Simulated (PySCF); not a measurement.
# SiCl (charge −1, triplet): what the fields show

```xyz
2

Si    0.0000    0.0000   -1.2794
Cl    0.0000    0.0000    1.0236
```

Method: PySCF, PBE0/def2-SVPD, non-relativistic Hamiltonian with scalar-relativistic core potentials where named, at a bond length of 2.303 Å.

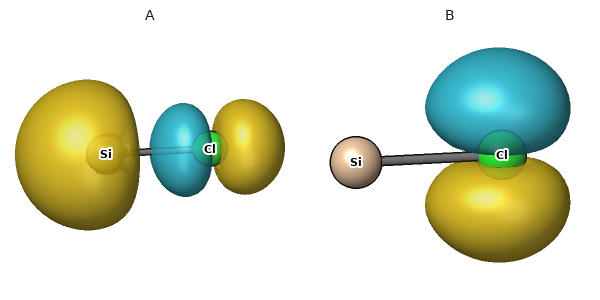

Figure 1. Two frontier β-spin orbitals, each drawn at the value that holds 80 % of its norm (yellow and cyan are the two phases), in no order; of a degenerate pair one member is drawn.

Q: Name the orbitals and rank them from lowest to highest energy.

A: Orbital B: π, occupied in this spin, −3.45 eV; mainly on Cl (95 %).
Orbital A: σ, occupied in this spin, −2.36 eV; shared between the atoms (Si 70 %, Cl 30 %).

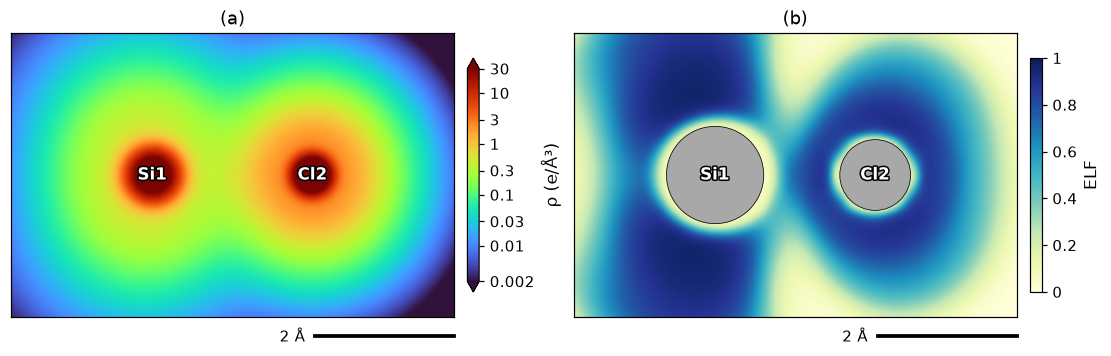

Figure 2. (a) total electron density; (b) ELF on a plane that holds the molecular axis. Grey discs cover the atomic cores in the ELF map.

Q: Interpret the plot.

A: The section cuts through Si and Cl sites.
Si–Cl (2.30 Å): ρ at the midpoint is about 0.51 e/Å³, with its minimum of 0.39 e/Å³ about 0.9 Å from Si; the ELF peaks at about 0.85 between the atoms, as expected for a polar covalent bond.
The ELF also peaks beside Si1 and Cl2, away from the bonds: non-bonding electrons, paired or unpaired.

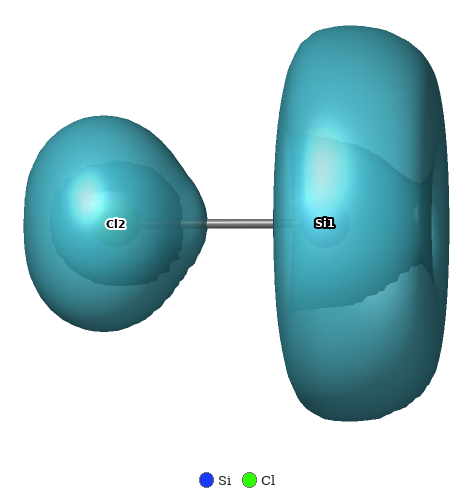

Figure 3. Isosurface of the ELF at 0.8 (cyan), seen from one side. Core shells and regions of very low density are left out.

Q: What do the ELF domains correspond to?

A: At this value the surface marks out one ring or bowl of non-bonding electrons around Si and one region wrapped around Cl (its lone pairs, merged into a ring or cap).
